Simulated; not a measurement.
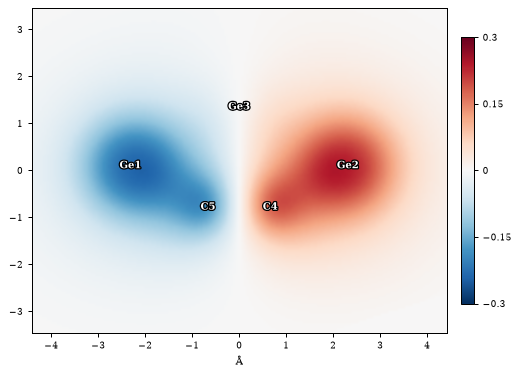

Figure 1: C2Ge3 (charge −1, doublet). The HOMO (β) on a plane 0.8 Å above the molecular plane (values in Å⁻³ᐟ²; the overall sign is arbitrary).

Geometry: PBE-D4/def2-SVPD.

All numbers below come from UKS PBE0-D4/def2-TZVPD.

```yaml
atoms:
  - { symbol: Ge, position_ang: [1.8924, -0.7796, -1.0838] }
  - { symbol: Ge, position_ang: [-1.9061, 0.5951, 1.1730] }
  - { symbol: Ge, position_ang: [-0.0907, -1.2159, 0.5882] }
  - { symbol: C, position_ang: [-0.4917, 0.8970, -0.0156] }
  - { symbol: C, position_ang: [0.5961, 0.5034, -0.6618] }
```

### Where does this orbital lie, and at what energy?

By Hirshfeld shares it lies mainly on Ge1 (about 35 %), Ge2 (about 35 %), C4 (about 10 %), C5 (about 10 %) and Ge3 (about 5 %); it changes sign across the molecular plane (π type); π-bonding across Ge1–C5 and Ge2–C4; π-antibonding (a node) across C4–C5. Its energy is −0.45 eV.

Timing: the PBE0-D4/def2-TZVPD single point behind this (5 atoms in its input) took 26 s (wall time) on 4 threads of Intel Xeon at 2.7 GHz. The command was `dft run in.yaml --threads 4 --pin off --events-out ev --progress --plain --max-ram 8704MiB`. The host was shared with other jobs. The program was a development build.
